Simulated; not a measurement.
A series of calculations on SiHCl3 and related structures

Part 1: Relaxation

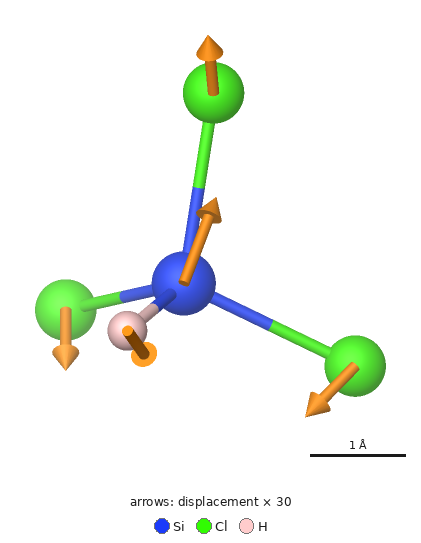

This is a relaxation of SiHCl₃. The starting structure is drawn; orange arrows show the displacements, magnified 30 times. The two geometries are superimposed by the best rigid fit.

Style: ball-and-stick. Shown at a tilt.

It is one of the separated products of a reaction.

The calculation used RKS PBE0-D4/def2-TZVP.

The input:
```yaml
crystal:
  periodic: [false, false, false]
  atoms:
    - {symbol: Si, position_ang: [-0.791108, 0.859121, 0.109036]}
    - {symbol: Cl, position_ang: [-0.896903, 0.171641, -1.806634]}
    - {symbol: Cl, position_ang: [-2.163813, 2.354186, 0.299895]}
    - {symbol: Cl, position_ang: [-1.317305, -0.624200, 1.403834]}
    - {symbol: H, position_ang: [0.533848, 1.398300, 0.416127]}
basis:
  gaussian: {orbitals: def2-TZVP}
hamiltonian: {xc: pbe0, dispersion: d4}
relax: {f_tol: 0.005, max_steps: 200}
```

Run as
```bash
dft run in.yaml --threads 8 --pin off --events-out ev --progress --plain --max-ram 19148MiB
```

What happened in the run?

Answer. Over 3 geometry steps the energy falls by 0.016 eV. Largest force component: 0.6 eV/Å at the start, 0.00032 eV/Å at the end. The atom that moves furthest after the best rigid fit is Si1 (0.035 Å). By element the largest moves are Si 0.035 Å, H 0.029 Å, Cl 0.027 Å. Near-neighbour distances that change, for instance: Si1–Cl2 2.038 → 2.030 Å, Si1–H5 1.463 → 1.469 Å. Bond angles that change, for instance: Cl2–Si1–H5 111.6° → 109.4°, Cl2–Si1–Cl3 107.5° → 109.5°. The run took 4.9 s on 8 threads of Arm Neoverse V1 (shared host).

Part 2: Relaxation

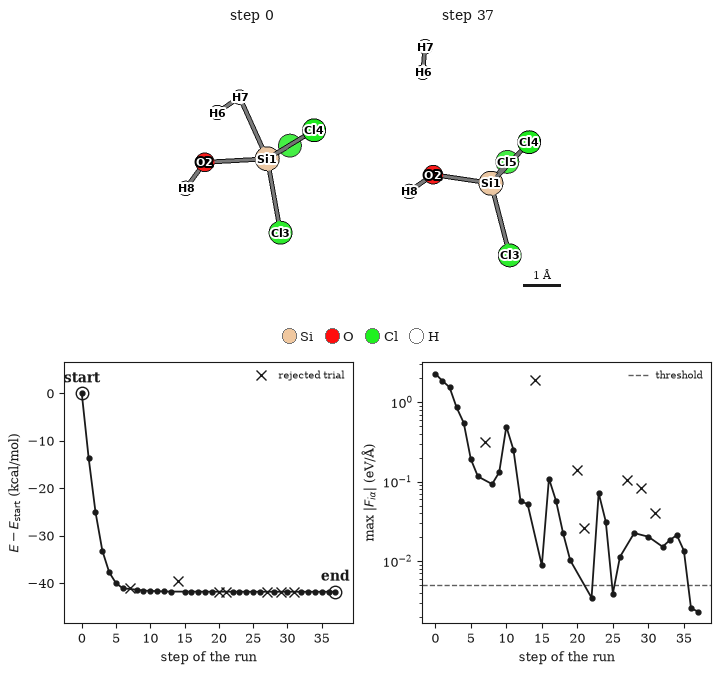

First and last geometry of a relaxation of SiH3OCl3 (started from a transition state, displaced along its imaginary mode), with the history of the run. Style: ball-and-stick. Shown at a tilt.

The calculation used RKS PBE0-D4/def2-TZVP. Settings: force threshold 0.005 eV/Å; at most 200 steps.

**Read the history and describe the run.**

It converged. H7 moves most after the best rigid fit: 1.60 Å. Largest moves by element: H 1.60 Å, Cl 0.71 Å, Si 0.69 Å, O 0.47 Å. Among the contacts that change: Si1–H7 1.835 → 4.115 Å, Si1–H6 1.848 → 3.532 Å, O2–H6 1.435 → 2.799 Å, Si1–O2 1.730 → 1.618 Å. Bond angles that change, for instance: O2–Si1–Cl3 95.9° → 111.2°, O2–Si1–Cl4 119.2° → 106.6°, Cl3–Si1–Cl4 101.8° → 110.0°. Over 30 accepted moves (37 points after the start) the energy falls by 41.8 kcal/mol. The largest force component goes from 2.3 to 0.0023 eV/Å. The line search rejected the trial steps at points 7, 14, 20, 21, 27, 29, 31 of the run, counted from 0. The forces were under the threshold at step 22 (counted from 0), but the run went on from there.

Part 3: Reaction

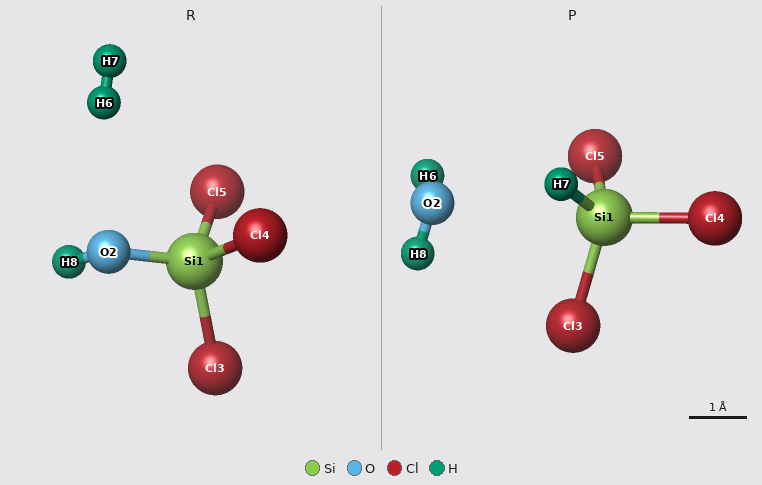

Reactant (R) and product (P) of one elementary step of SiH3OCl3. The picture is a ball-and-stick view, seen at a tilt.

Stationary points at PBE0-D4/def2-TZVP, single-point energies with CCSD(T)/CBS, SPW92 (LDA), PBE-D4, B3LYP-D4, r2SCAN0-D4, r2SCAN-D4 (def2-TZVPP where no basis is named). The energies are electronic, without zero-point or thermal terms, and both ends are the minima reached downhill from the saddle, with any fragments still in contact. CCSD(T)/CBS stands for a frozen-core estimate: MP2 correlation extrapolated from def2-TZVPP and def2-QZVPP, CCSD(T) minus MP2 from the smaller set.

Question: What is the transition state like, and how high is the barrier?

Answer: Counted by bonded pieces, R holds H₂ + SiHCl₃O and P holds H₂O + SiHCl₃. From R over the saddle to P, bonds form: Si1–H7 (4.11 → 1.67 → 1.46 Å), O2–H6 (2.80 → 1.14 → 0.96 Å). Bonds break: Si1–O2 (1.62 → 1.80 → 3.09 Å), H6–H7 (0.75 → 1.13 → 3.26 Å). The saddle has one imaginary mode, 1338i cm⁻¹. With CCSD(T)/CBS the barrier is 57.6 kcal/mol from R and 40.2 kcal/mol from P, and P lies 17.4 kcal/mol above R.

```tsv
level	barrier from R (kcal/mol)	barrier from P (kcal/mol)	P less R (kcal/mol)
CCSD(T)/CBS	57.6	40.2	17.4
SPW92 (LDA)	38.8	23.1	15.6
PBE-D4	48.9	32.7	16.2
B3LYP-D4	57.2	39.7	17.6
r2SCAN0-D4	55.1	36.9	18.2
r2SCAN-D4	53.2	34.6	18.7
```

Against CCSD(T)/CBS, B3LYP-D4 comes closest on the barrier from R (−0.4 kcal/mol) and SPW92 (LDA) misses most (−18.8 kcal/mol).

The saddle point in the same view, with dashed sticks for the bonds that form or break:

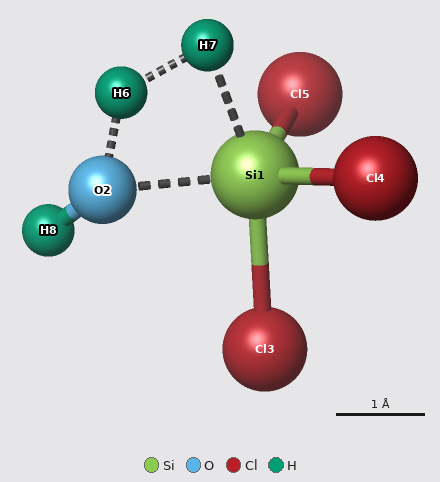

Limits of the set-up: the start holds two separate molecules, 2.8 Å apart at their closest, whose relative position is a soft coordinate.
